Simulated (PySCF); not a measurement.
# FeF2: ligand-field states

Wanted: ligand-field states for FeF2.

Programs: PySCF 2.14.0, with routines of our own; each step states its level. All values are computed. Atoms count from 0.

## 1. The starting structure

3 atoms, charge 0, states of the metal's open shell are computed; geometry from: model geometry, bond lengths from ionic radii.

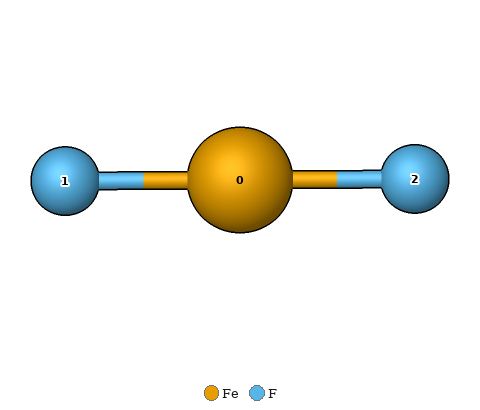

The starting geometry (iron amber, fluorine blue); sticks join atoms by distance alone.

## 2. Ligand-field states: state-averaged CASSCF

What the job is given:

```
{"job": {"kind": "lf", "basis": {"metal": "x2c-TZVPall", "ligand": "x2c-SVPall"}, "nevpt": true}, "charge": 0, "metal": "Fe", "open_shell": "d6"}
Fe     0.000000     0.000000     0.000000
F      0.000000     0.000000     1.840000
F      0.000000     0.000000    -1.840000
```

Method: state-averaged CASSCF of the metal d shell, SC-NEVPT2 on the averaged canonical orbitals, state-interaction spin-orbit coupling.

Command:

```bash
$ OMP_NUM_THREADS=1 python lf_run.py task.json out
```

This one command runs all jobs of the session in turn.

The program printed:

```text
basis functions 76, electrons 44, active (6e, 5o)
stage 1: DIIS on the effective Fock matrix, level shift 0.30
cycle   1  E = -1463.7809647944  dE = -1.464e+03  max|g| = 2.701e+00
cycle   2  E = -1467.3943776394  dE = -3.613e+00  max|g| = 2.259e+00
cycle   3  E = -1468.5139807686  dE = -1.120e+00  max|g| = 2.114e+00
cycle   4  E = -1470.0450548149  dE = -1.531e+00  max|g| = 2.738e-01
cycle   5  E = -1470.1381892702  dE = -9.313e-02  max|g| = 1.513e-01
cycle   6  E = -1470.1606210383  dE = -2.243e-02  max|g| = 8.288e-02
cycle   7  E = -1470.1636480646  dE = -3.027e-03  max|g| = 4.824e-02
cycle   8  E = -1470.1657775854  dE = -2.130e-03  max|g| = 2.077e-02
cycle   9  E = -1470.1660600343  dE = -2.824e-04  max|g| = 9.945e-03
cycle  10  E = -1470.1661876931  dE = -1.277e-04  max|g| = 5.385e-03
cycle  11  E = -1470.1662234583  dE = -3.577e-05  max|g| = 2.556e-03
...
cycle  34  E = -1470.1662340531  dE =  7.809e-09  max|g| = 1.924e-04
cycle  35  E = -1470.1662340455  dE =  7.575e-09  max|g| = 1.825e-04
cycle  36  E = -1470.1662340380  dE =  7.493e-09  max|g| = 1.923e-04
cycle  37  E = -1470.1662340292  dE =  8.873e-09  max|g| = 2.158e-04
cycle  38  E = -1470.1662340203  dE =  8.872e-09  max|g| = 2.342e-04
cycle  39  E = -1470.1662340131  dE =  7.153e-09  max|g| = 2.621e-04
cycle  40  E = -1470.1662339997  dE =  1.347e-08  max|g| = 2.858e-04
stage 2: quasi-Newton rotations from the point of smallest gradient
cycle  42  E = -1470.1662340886  dE = -7.064e-09  max|g| = 3.990e-05
cycle  43  E = -1470.1662340894  dE = -8.679e-10  max|g| = 2.683e-05
cycle  44  E = -1470.1662340897  dE = -2.401e-10  max|g| = 2.817e-06
converged average energy = -1470.1662340897

 mult deg   label        CASSCF/cm-1   NEVPT2/cm-1
   5   2   5Deltag             0.0           0.0
   5   2   5Pig             6454.9        8085.0
   5   1   5Sigmag+         8180.7        8304.3
   3   2   3Phig           21396.8       20282.4
   3   2   3Deltag         22126.9       20923.1
   3   1   3Sigmag-        22208.0       21145.7
   3   2   3Pig            22449.9       21658.2
   3   2   3Pig            25923.4       22454.0
   3   2   3Gammag         23851.0       22503.6
   3   1   3Sigmag-        25656.1       22905.1
   3   2   3Deltag         27448.3       24680.1
   3   2   3Phig           27809.7       24985.1
   3   1   3Sigmag+        30045.3       27516.4
   3   2   3Pig            29928.2       27614.3
   3   1   3Sigmag-        29718.9       27621.5
   3   2   3Hg             27432.0       27925.5
   3   2   3Pig            30768.9       28487.9
   3   2   3Deltag         31043.6       29662.0
   1   1   1Sigmag+        31913.0       29792.4
   1   2   1Pig            32131.2       30126.8
   1   2   1Deltag         32761.6       30961.2
   3   2   3Gammag         32804.5       31420.5
   3   2   3Phig           32706.2       32043.4
   1   2   1Gammag         34824.8       32566.0
   1   2   1Phig           34025.0       32745.4
   1   2   1Pig            37059.5       33682.0
   1   1   1Sigmag+        37897.8       34079.9
   1   2   1Deltag         37510.0       34440.0
   1   2   1Phig           38139.4       35147.7
   1   2   1Gammag         35996.7       35987.9
   3   2   3Pig            38872.0       36391.8
   1   1   1Sigmag+        40910.0       36792.6
   3   1   3Sigmag+        40411.1       37350.3
   1   2   1Hg             37485.1       37516.8
   3   2   3Deltag         41780.3       39235.4
   1   2   1Ig             40507.8       39573.0
   1   2   1Pig            43777.1       39711.9
   1   2   1Deltag         45057.3       39867.6
   1   1   1Sigmag-        48146.3       42292.9
   1   1   1Sigmag+        47681.8       42937.3
   1   2   1Pig            50794.7       44892.1
   3   1   3Sigmag-        52213.1       44962.4
   3   2   3Pig            57023.3       49799.7
   1   2   1Phig           54759.9       49884.4
   1   2   1Deltag         54936.8       49886.1
   3   2   3Deltag         63276.2       57444.5
   3   1   3Sigmag-        64573.8       57493.8
   1   1   1Sigmag+        68351.9       60045.4
   3   2   3Pig            67111.1       61064.0
   1   2   1Pig            68470.5       61160.8
   3   2   3Phig           67599.3       62235.7
   1   2   1Deltag         69607.3       63149.6
   1   2   1Gammag         71112.6       64078.2
   1   2   1Phig           71841.8       66239.6
   1   2   1Deltag         87559.0       76918.9
   1   1   1Sigmag+        93896.3       83267.8
   1   2   1Pig            96405.8       86819.6
   1   1   1Sigmag+       122103.8      109361.0

spin-orbit levels / cm-1
      0.00  x2  5Deltag 1.00
    199.19  x2  5Deltag 1.00
    397.27  x2  5Deltag 1.00
    594.33  x2  5Deltag 1.00
    790.36  x1  5Deltag 1.00
    790.51  x1  5Deltag 1.00
   8231.04  x1  5Pig 0.57 5Sigmag+ 0.43
   8238.90  x2  5Pig 0.62 5Sigmag+ 0.37
   8259.15  x2  5Pig 0.78 5Sigmag+ 0.22
   8282.56  x2  5Pig 1.00
   8598.13  x1  5Pig 1.00
   8622.89  x2  5Pig 0.94 5Sigmag+ 0.06
   8831.55  x2  5Sigmag+ 0.78 5Pig 0.22
   9014.50  x2  5Sigmag+ 0.56 5Pig 0.43
   9046.18  x1  5Sigmag+ 0.57 5Pig 0.43
  20183.38  x2  3Phig 0.99
  20669.53  x2  3Phig 0.96
  20982.88  x2  3Deltag 0.97
  21146.49  x2  3Phig 0.88 3Deltag 0.11
  21302.99  x2  3Deltag 0.83 3Phig 0.12 3Pig 0.05
  21387.54  x1  3Sigmag- 0.86 3Pig 0.10 3Pig 0.04
  21436.20  x2  3Sigmag- 0.78 3Pig 0.13 3Deltag 0.07
  21642.85  x2  3Deltag 0.86 3Sigmag- 0.11
  21905.49  x2  3Pig 0.93 3Deltag 0.06
  22121.73  x2  3Pig 0.82 3Sigmag- 0.09 3Deltag 0.06
  22225.02  x1  3Pig 0.98
  22260.06  x1  3Pig 0.82 3Pig 0.12 3Sigmag- 0.05
  22487.80  x1  3Pig 0.50 3Sigmag- 0.35 3Sigmag- 0.08
  22548.98  x2  3Gammag 1.00
  22579.71  x2  3Pig 0.69 3Sigmag- 0.28
```

It took 5.8 s on 1 thread of Arm Neoverse V2, shared host; peak memory 0.23 GiB.

Key values:

| quantity | value |
| --- | --- |
| spin-orbit constant ζ | 397 cm⁻¹ |

Powder susceptibility:

| T (K) | χT (cm³ K/mol) | μ(eff) |
| --- | --- | --- |
| 2 | 4.522 | 6.01 |
| 5 | 4.543 | 6.03 |
| 10 | 4.579 | 6.05 |
| 20 | 4.651 | 6.10 |
| 30 | 4.723 | 6.15 |
| 50 | 4.859 | 6.23 |
| 75 | 4.986 | 6.31 |
| 100 | 5.059 | 6.36 |
| 150 | 5.090 | 6.38 |
| 200 | 5.040 | 6.35 |
| 250 | 4.955 | 6.29 |
| 300 | 4.860 | 6.23 |

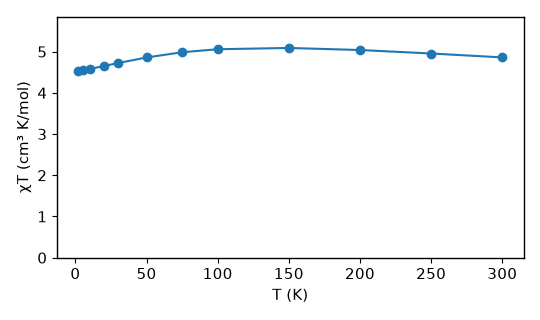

χT against temperature.

## 3. Ligand-field states: state-averaged CASSCF (bond angle at 170°)

What the job is given:

```
{"job": {"kind": "lf", "basis": {"metal": "x2c-TZVPall", "ligand": "x2c-SVPall"}, "nevpt": true, "reuse": true}, "charge": 0, "metal": "Fe", "open_shell": "d6"}
Fe     0.000000     0.000000     0.000000
F      0.160367     0.000000     1.832998
F      0.160367     0.000000    -1.832998
```

Level: state-averaged CASSCF of the metal d shell, SC-NEVPT2 on the averaged canonical orbitals, state-interaction spin-orbit coupling.

The program printed:

```text
basis functions 76, electrons 44, active (6e, 5o)
start from the orbitals of the previous structure
stage 1: DIIS on the effective Fock matrix, level shift 0.30
cycle   1  E = -1469.9493504971  dE = -1.470e+03  max|g| = 9.575e-01
cycle   2  E = -1470.1485283522  dE = -1.992e-01  max|g| = 2.233e-01
cycle   3  E = -1470.1626014439  dE = -1.407e-02  max|g| = 6.155e-02
cycle   4  E = -1470.1625722070  dE =  2.924e-05  max|g| = 4.195e-02
cycle   5  E = -1470.1639974213  dE = -1.425e-03  max|g| = 3.385e-02
cycle   6  E = -1470.1648621591  dE = -8.647e-04  max|g| = 2.202e-02
cycle   7  E = -1470.1653806643  dE = -5.185e-04  max|g| = 1.044e-02
cycle   8  E = -1470.1655307715  dE = -1.501e-04  max|g| = 4.635e-03
cycle   9  E = -1470.1655475180  dE = -1.675e-05  max|g| = 3.278e-03
cycle  10  E = -1470.1655558630  dE = -8.345e-06  max|g| = 2.721e-03
cycle  11  E = -1470.1655602390  dE = -4.376e-06  max|g| = 2.448e-03
cycle  12  E = -1470.1655631927  dE = -2.954e-06  max|g| = 2.233e-03
cycle  13  E = -1470.1655658301  dE = -2.637e-06  max|g| = 1.275e-03
cycle  14  E = -1470.1655665274  dE = -6.973e-07  max|g| = 1.191e-03
cycle  15  E = -1470.1655676225  dE = -1.095e-06  max|g| = 9.349e-04
cycle  16  E = -1470.1655681186  dE = -4.962e-07  max|g| = 8.037e-04
cycle  17  E = -1470.1655684034  dE = -2.848e-07  max|g| = 6.703e-04
cycle  18  E = -1470.1655686037  dE = -2.003e-07  max|g| = 5.976e-04
cycle  19  E = -1470.1655686231  dE = -1.931e-08  max|g| = 6.012e-04
cycle  20  E = -1470.1655686034  dE =  1.961e-08  max|g| = 5.868e-04
cycle  21  E = -1470.1655685225  dE =  8.095e-08  max|g| = 5.813e-04
cycle  22  E = -1470.1655683441  dE =  1.784e-07  max|g| = 6.404e-04
cycle  23  E = -1470.1655680785  dE =  2.657e-07  max|g| = 8.494e-04
cycle  24  E = -1470.1655675262  dE =  5.523e-07  max|g| = 1.168e-03
cycle  25  E = -1470.1655662692  dE =  1.257e-06  max|g| = 1.657e-03
cycle  26  E = -1470.1655636577  dE =  2.611e-06  max|g| = 2.379e-03
stage 2: quasi-Newton rotations from the point of smallest gradient
cycle  28  E = -1470.1655690142  dE = -4.917e-07  max|g| = 1.173e-04
cycle  29  E = -1470.1655690323  dE = -1.817e-08  max|g| = 3.631e-05
cycle  30  E = -1470.1655690330  dE = -6.835e-10  max|g| = 5.784e-06
converged average energy = -1470.1655690330

 mult deg   label        CASSCF/cm-1   NEVPT2/cm-1
   5   2   5D                  0.0           0.0
   5   1   5A2              6378.1        7990.8
   5   1   5B1              6541.2        8187.7
   5   1   5A1              8110.1        8250.6
   3   2   3H              21466.7       20362.0
   3   1   3A1             22136.9       20932.1
   3   1   3B2             22136.7       20932.6
   3   1   3B2             22252.7       21193.5
   3   1   3A2             22469.6       21668.0
   3   1   3B1             22499.7       21695.9
   3   1   3A2             25869.9       22416.8
   3   1   3B2             23829.7       22485.0
   3   1   3A1             23829.7       22485.0
   3   1   3B1             25948.0       22491.5
   3   1   3B2             25663.5       22908.9
   3   1   3A1             27430.9       24668.6
   3   1   3B2             27433.6       24672.8
   3   2   3F              27717.8       24922.1
   3   1   3B1             29888.5       27460.0
   3   1   3A1             30010.9       27491.8
   3   1   3A2             29931.9       27579.7
   3   1   3B2             29706.6       27652.0
   3   2   3H              27440.2       27920.0
   3   1   3A2             30667.3       28425.1
   3   1   3B1             30788.3       28677.9
   3   1   3B2             31028.0       29640.5
   3   1   3A1             31031.3       29640.5
   1   1   1A1             31928.8       29803.6
   1   1   1A2             32133.3       30114.8
   1   1   1B1             32144.9       30146.0
   1   1   1B2             32760.8       30965.9
   1   1   1A1             32760.8       30965.9
   3   2   3G              32729.7       31350.1
   3   2   3G              32708.7       32052.3
   1   1   1B2             34810.4       32555.9
   1   1   1A1             34810.4       32555.9
   1   2   1I              34037.5       32743.3
   1   1   1A2             37045.9       33714.0
   1   1   1B1             37073.8       33749.8
   1   1   1A1             37821.9       33948.8
   1   1   1A1             37494.9       34448.0
   1   1   1B2             37494.4       34449.9
   1   2   1G              38059.5       35130.5
   1   2   1I              36075.4       36084.3
   3   1   3A2             38840.3       36350.6
   3   1   3B1             38936.3       36478.9
   1   1   1A1             40922.1       36905.5
   3   1   3A1             40333.0       37274.2
   1   2   1I              37500.4       37505.4
   3   1   3B2             41736.7       39197.3
   3   1   3A1             41737.9       39199.5
   1   2   1I              40415.8       39487.2
   1   1   1B1             43785.0       39685.9
   1   1   1A2             43819.8       39745.9
   1   1   1A1             45038.1       39841.8
   1   1   1B2             45043.4       39847.9
   1   1   1B2             48150.9       42299.0
   1   1   1A1             47594.2       42863.9
   1   1   1A2             50688.4       44775.5
   1   1   1B1             50812.8       44933.0

spin-orbit levels / cm-1
      0.00  x2  5D 1.00
    199.22  x2  5D 1.00
    397.31  x1  5D 1.00
    397.32  x1  5D 1.00
    594.24  x1  5D 1.00
    594.50  x1  5D 1.00
    790.39  x1  5D 1.00
    790.54  x1  5D 1.00
   8161.78  x1  5A2 0.66 5A1 0.33
   8161.96  x1  5A2 0.67 5A1 0.33
   8228.81  x1  5A2 0.55 5A1 0.25 5B1 0.20
   8230.16  x1  5A2 0.58 5A1 0.23 5B1 0.20
   8271.48  x1  5A2 0.67 5B1 0.31
   8290.26  x1  5B1 0.56 5A1 0.39 5A2 0.04
   8301.65  x1  5B1 0.58 5A1 0.23 5A2 0.19
   8608.35  x1  5B1 0.45 5A2 0.41 5A1 0.14
   8608.39  x1  5B1 0.50 5A2 0.39 5A1 0.11
   8674.72  x1  5B1 0.82 5A2 0.16
   8789.04  x1  5A1 0.75 5A2 0.15 5B1 0.10
   8805.11  x1  5A1 0.66 5B1 0.30 5A2 0.04
   8978.04  x1  5A1 0.51 5A2 0.25 5B1 0.24
   9010.99  x1  5A1 0.50 5B1 0.40 5A2 0.10
   9028.03  x1  5A1 0.52 5B1 0.33 5A2 0.15
  20265.93  x2  3H 0.99
  20746.15  x1  3H 0.95
  20746.17  x1  3H 0.95
  20995.00  x2  3A1 0.48 3B2 0.48 3H 0.04
  21210.92  x1  3H 0.73 3A1 0.25
  21211.02  x1  3H 0.74 3B2 0.24
  21323.77  x1  3B2 0.70 3H 0.25
```

Run time: 3.1 s. Hardware: 1 thread of Arm Neoverse V2, shared host; peak memory 0.23 GiB.

From this job:

| quantity | value |
| --- | --- |
| spin-orbit constant ζ | 397 cm⁻¹ |

Powder susceptibility:

| T (K) | χT (cm³ K/mol) | μ(eff) |
| --- | --- | --- |
| 2 | 4.521 | 6.01 |
| 20 | 4.651 | 6.10 |
| 100 | 5.058 | 6.36 |
| 300 | 4.860 | 6.23 |

[end of part 1 of 3]
